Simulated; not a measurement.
## Gaps and decay in SnS2/ZnCl2 stacks: band edges of the superlattice, atomic layers of each crystal 3×9

PBE DFT, plane waves, PAW files.

Another period, with its own band edges.

Input file input.yaml:

```yaml
crystal:
  lattice:
    - [3.68, 0.0, 0.0]
    - [-1.84, 3.1869734859, 0.0]
    - [0.0, 0.0, 22.8980003265]
  atoms:
    - { symbol: S, position: [0.3333333333, 0.6666666667, 3.77184e-05] }
    - { symbol: Sn, position: [0.0, 0.0, 0.0643946948] }
    - { symbol: S, position: [0.6666666667, 0.3333333333, 0.1287516711] }
    - { symbol: Cl, position: [0.3333333333, 0.6666666667, 0.2594169201] }
    - { symbol: Zn, position: [0.0, 0.0, 0.3170347952] }
    - { symbol: Cl, position: [0.6666666667, 0.3333333333, 0.3747175743] }
    - { symbol: Cl, position: [0.3333333333, 0.6666666667, 0.5067074989] }
    - { symbol: Zn, position: [0.0, 0.0, 0.5643946948] }
    - { symbol: Cl, position: [0.6666666667, 0.3333333333, 0.6220818907] }
    - { symbol: Cl, position: [0.3333333333, 0.6666666667, 0.7540718153] }
    - { symbol: Zn, position: [0.0, 0.0, 0.8117545944] }
    - { symbol: Cl, position: [0.6666666667, 0.3333333333, 0.8693724695] }
kpoints:
  mp_grid: { grid: [8, 8, 2] }
  band_path: { path: [VBM, CBM], npoints: 24 }
scf:
  occupations: { method: fixed }
  max_iter: 120
hamiltonian:
  xc: pbe
output:
  eigenvalues: true
  write_potential: true
  write_density: true
  volumetric_format: npy
```

Command:

```console
$ dft run input.yaml --threads 4 --pin off --max-ram 8192MiB --backend cpu --events-out ev --progress --plain --runs-dir out
```

Q: Predict the electronic bands.

The 104 valence electrons fill 52 bands exactly, which allows a gap.

The electronic bands at the labelled points (eV, zero at the Fermi level (highest filled level under fixed occupations); v1 is the highest filled band, c1 the lowest empty one):

| point | v4 | v3 | v2 | v1 | c1 | c2 | c3 | c4 |
| --- | --- | --- | --- | --- | --- | --- | --- | --- |
| VBM | -1.00 | -0.80 | -0.39 | 0.00 | 2.95 | 3.53 | 3.70 | 3.86 |
| CBM | -1.32 | -1.25 | -0.47 | -0.24 | 1.66 | 3.42 | 3.43 | 3.53 |

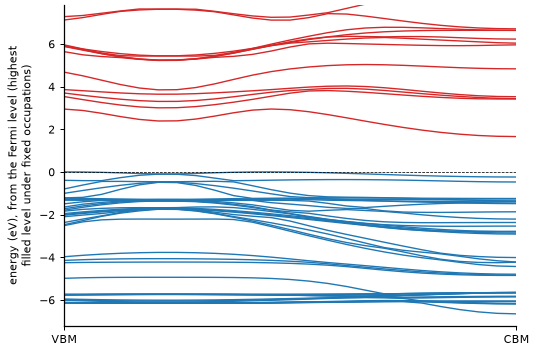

Electronic bands along the path; lines of filled and empty bands in two colours.

Wall times in the study that this comes from, which may hold more runs than are used here (cutoff 420 eV), all on 4 threads of Intel Xeon 6975P-C (Granite Rapids), shared host:

| run | level | formula | atoms | k-mesh | wall time |
| --- | --- | --- | --- | --- | --- |
| cell relaxation | PBE+D3(BJ) | SnS2 | 3 | 8×8×4 | 2.9 s |
| SCF and bands | PBE | SnS2 | 3 | 8×8×4 | 2.3 s |
| cell relaxation | PBE+D3(BJ) | ZnCl2 | 3 | 8×8×4 | 3.6 s |
| SCF and bands | PBE | ZnCl2 | 3 | 8×8×4 | 1.8 s |
| relaxation of atoms | PBE+D3(BJ) | ZnSnS2Cl2 | 12 | 8×8×2 | 12 s |
| SCF and bands | PBE | ZnSnS2Cl2 | 12 | 8×8×2 | 26 s |
| SCF and transmission | PBE | ZnSnS2Cl2 | 12 | 8×8×2 | 16 s |
| relaxation of atoms | PBE+D3(BJ) | ZnSnS2Cl2 | 24 | 8×8×2 | 58 s |
| SCF and bands | PBE | ZnSnS2Cl2 | 24 | 8×8×2 | 3.2 min |
| SCF and transmission | PBE | ZnSnS2Cl2 | 24 | 8×8×2 | 97 s |
| relaxation of atoms | PBE+D3(BJ) | Zn3SnS2Cl6 | 12 | 8×8×2 | 28 s |
| SCF and bands | PBE | Zn3SnS2Cl6 | 12 | 8×8×2 | 64 s |
| SCF and transmission | PBE | Zn3SnS2Cl6 | 12 | 8×8×2 | 32 s |

[Logs are printed without paths, hosts, clocks, repeated set-up lines and the standing remarks that a program may print on its own settings, such as how far it seeks lower states.]

[Hosts, paths, dates, database ids (printed as entryN), source tags and the programs' standing remarks are cut or masked in the printed files.]
